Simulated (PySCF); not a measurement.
C₃H₆N, charge +1, SMILES `C#CC[NH3+]`.

Computed with PySCF, LC-wPBE/def2-SVPD, geometry: GFN2-xTB. No frequency check shows the geometry to be a minimum.

The calculation's input:

```python
import numpy as np
from pyscf import gto, scf, dft, tdscf
from pyscf.scf import atom_ks, atom_hf
from scipy.linalg import block_diag

def solve(mol, dm0=None, hcore=None):
    mf = (dft.UKS if mol.spin else dft.RKS)(mol, xc='lc_wpbe')
    mf.grids.level = 3
    mf = mf.density_fit(auxbasis='def2-universal-jkfit')
    mf.conv_tol, mf.max_cycle = 1e-8, 80
    if hcore is not None:
        mf.get_hcore = lambda *args: hcore
    mf.kernel(dm0)
    if not mf.converged:
        mf = mf.newton().run(mf.mo_coeff, mf.mo_occ, max_cycle=30)
    assert mf.converged, 'SCF not converged'
    return mf

mol = gto.M(atom='''
C     -1.96741     0.26354    -0.00005
C     -0.85055    -0.16584     0.00051
C      0.50326    -0.67911    -0.00008
N      1.48353     0.46156    -0.00011
H     -2.95532     0.62311    -0.00022
H      0.66960    -1.29182     0.88938
H      0.66861    -1.29101    -0.89132
H      1.33305     1.04874    -0.83292
H      1.33397     1.04797     0.83239
H      2.45359     0.12050     0.00124
''', basis='def2-svpd', charge=1, spin=0, verbose=4)
mf = solve(mol)
td = mf.TDA()
td.nstates, td.singlet, td.conv_tol = 5, True, 1e-5
td.kernel()
td.analyze()
x, y = np.array([p[0] for p in td.xy]), np.array([p[1] + 0 * p[0] for p in td.xy])
f, mu = td.oscillator_strength(), td.transition_dipole()
nto = [td.get_nto(state=i + 1, verbose=4) for i in range(len(td.e))]
# spherically averaged free atoms, for the promolecule
atm = atom_ks.get_atm_nrks(mol, xc='lc_wpbe')
pro = block_diag(*[(atm[a[0]][2] * atm[a[0]][3]) @ atm[a[0]][2].T for a in mol._atom])
np.savez('result.npz', e=td.e, f=f, ok=td.converged, w=[n[0] for n in nto], nto=[n[1] for n in nto], x=x, y=y, c=mf.mo_coeff, occ=mf.mo_occ, eps=mf.mo_energy, pro=pro, mu=mu)
```

Launched as:

```sh
OMP_NUM_THREADS=1 python input.py
```

The run took 3.6 min on 1 thread of Arm Neoverse V2 (shared host), peak memory 0.65 GiB.

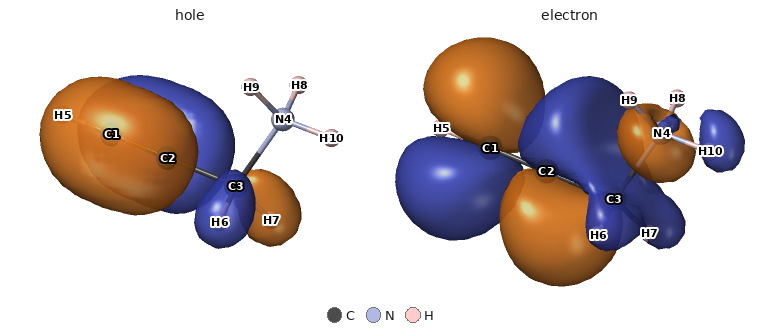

Leading natural transition orbital pair of S₁ (TDA singlet states); the surfaces enclose about 85 % of each orbital's density.

**Give its energy and the atoms that hole and electron lie on.**

6.33 eV (196 nm), f = 0.000 (dark); the leading pair carries 97 %; hole on C1 (45 %), C2 (42 %) and C3 (5 %), electron on C1 (38 %), C2 (27 %) and C3 (11 %); their centroids lie 0.3 Å apart. The HOMO–LUMO gap is 12.41 eV.
